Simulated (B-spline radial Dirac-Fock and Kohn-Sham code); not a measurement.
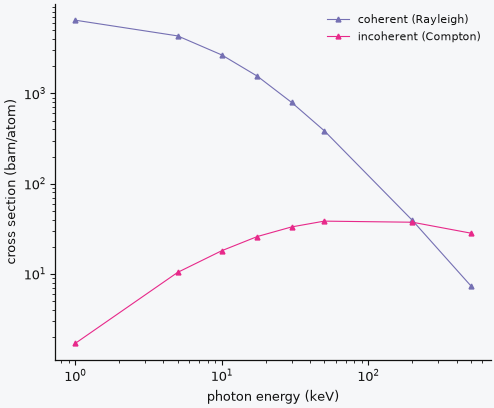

Fig. 1. Coherent and incoherent photon scattering cross sections against photon energy, computed at the marked points and joined by straight lines. System: the mendelevium atom ([Rn] 5f12 7s2 7p1), which is not the ground configuration. The calculation used Thomson × f² and Klein–Nishina × S on Dirac–Fock densities, without anomalous dispersion (a B-spline radial atomic code).

Summarise the result.

Coherent scattering falls from 6500 b at 1.00 keV to 7.38 b at 500 keV. Incoherent scattering is largest at 50.0 keV among the points computed (38.4 b), and it overtakes the coherent part between 200 keV and 500 keV.
